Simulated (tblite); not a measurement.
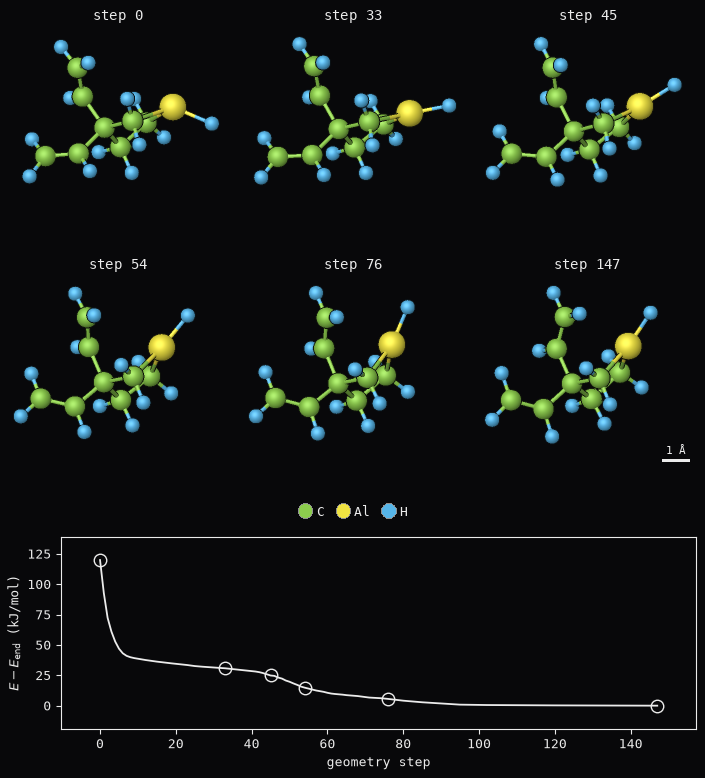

Frames of a relaxation of C8H13Al, marked on the history of the run. Style: ball-and-stick. Shown at a tilt.

These are results of GFN2-xTB geometry optimisation, gas phase in tblite 0.8.0, not measurements. 

Question: Describe the path.

Answer: The atom that moves furthest after the best rigid fit is an H atom (2.54 Å). By element the largest moves are H 2.54 Å, C 0.71 Å, Al 0.67 Å. Among the contacts that change: Al–C 3.901 → 2.624 Å, Al–C 3.417 → 2.724 Å, Al–H 1.616 → 1.536 Å, C–C 1.496 → 1.558 Å. Bond angles that change, for instance: C–Al–H 118.6° → 131.8°, C–Al–H 118.3° → 131.5°, Al–C–H 109.0° → 121.5°. Among other motions, torsion angles change about C–C by about 45°, C–C by about 25°, C–C by about 25°. The energy falls by 119.9 kJ/mol in 147 geometry steps. The run took 1.5 s on 1 thread of Arm Neoverse V1, on a shared host. From step 0 to 33: an H atom moves most (0.68 Å), energy −89.1 kJ/mol. From step 33 to 45: an H atom moves most (0.86 Å), energy −5.94 kJ/mol. From step 45 to 54: an H atom moves most (0.91 Å), energy −10.0 kJ/mol. From step 54 to 76: an H atom moves most (0.63 Å), energy −9.25 kJ/mol. From step 76 to 147: an H atom moves most (0.43 Å), energy −5.57 kJ/mol.
